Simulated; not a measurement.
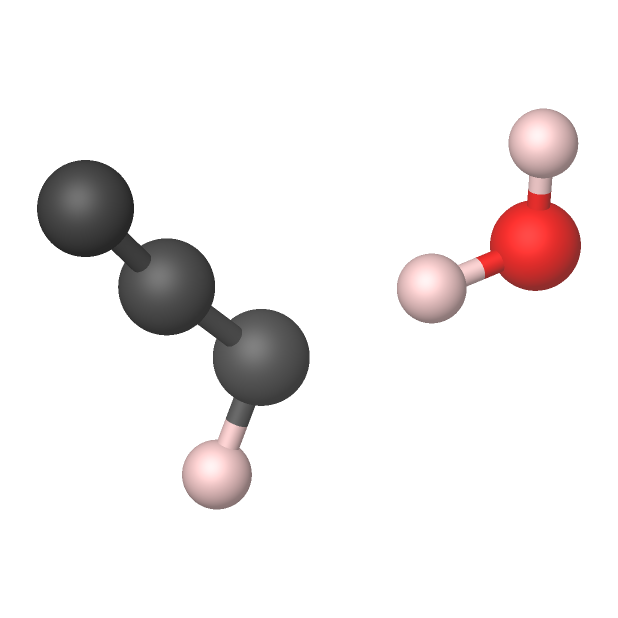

The picture shows a molecular structure as a ball-and-stick model. Colours: oxygen red, carbon dark grey, hydrogen pink.

The species has charge −1 and is a spin singlet. Computed geometry: PBE-D4/def2-SVPD optimisation. No frequency run is at hand to confirm it as a minimum.

Description:

The species is C₃H₃O⁻. Judged by distances it falls into 2 fragments: H2O, C3H. All atoms lie on one plane. Coordination: 1 O bent; 1 C linear; 1 C bent.

Run time: the run behind this (7 atoms in its input) took 35 s of wall time on 2 threads of Arm Neoverse V2. The host was shared, and the program was a development build.
